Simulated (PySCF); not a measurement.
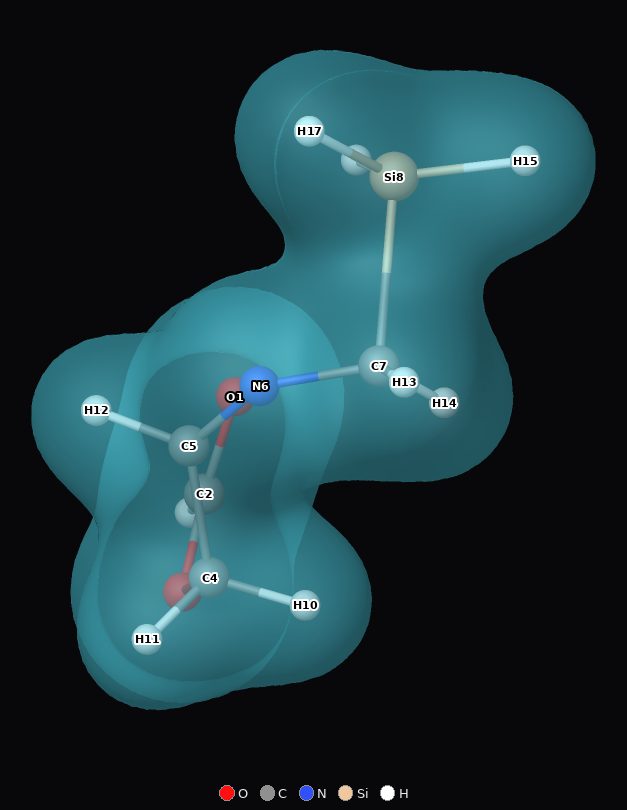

C4H9NO2Si (SMILES [O+]=COC/C=N\C[SiH3]) (charge +1, doublet). Isosurface of the electron density at 0.1 e/Å³ (cyan), seen at an oblique angle.

Geometry: GFN2-xTB.

Theory: UKS B3LYP, pcH-1 on C H N O Si, non-relativistic, mean-field spin-orbit, GIAO in PySCF.

```xyz
17

O    -1.3193    1.0319    0.9827
C    -2.4615    0.8444    0.6477
O    -2.8304   -0.1458   -0.1255
C    -1.7517   -0.9149   -0.6541
C    -0.5842   -0.9514    0.3116
N     0.6231   -0.8230   -0.0086
C     1.4290   -0.1229   -0.8166
Si    2.7490    0.7684    0.5196
H    -3.3172    1.4568    0.9540
H    -1.4426   -0.4843   -1.6140
H    -2.1433   -1.9248   -0.8091
H    -0.7984   -1.3680    1.2932
H     2.0548   -0.7502   -1.4434
H     0.9827    0.7253   -1.3372
H     3.5943    1.5041   -0.4169
H     1.8538    1.5618    1.3511
H     3.3549   -0.3952    1.1556
```

> How is the density connected at this value?

At this value the surface is in one piece. It bridges the sampled C–O (1.20 Å), C–N (1.26 Å), C–C (1.52 Å) and C–Si (2.08 Å) contacts, where the density stays above the isovalue. On the grid the lowest density along these lines, outside the cores, is 2.9 e/Å³ (C–O, 1.20 Å), 2.6 e/Å³ (C–N, 1.26 Å), 1.7 e/Å³ (C–C, 1.52 Å) and 0.53 e/Å³ (C–Si, 2.08 Å).

Timing: the PySCF run behind this (17 atoms in its input) took 91 s on one thread of Arm Neoverse V2, with a peak memory of 0.97 GiB. The host was shared, so the time is rough.
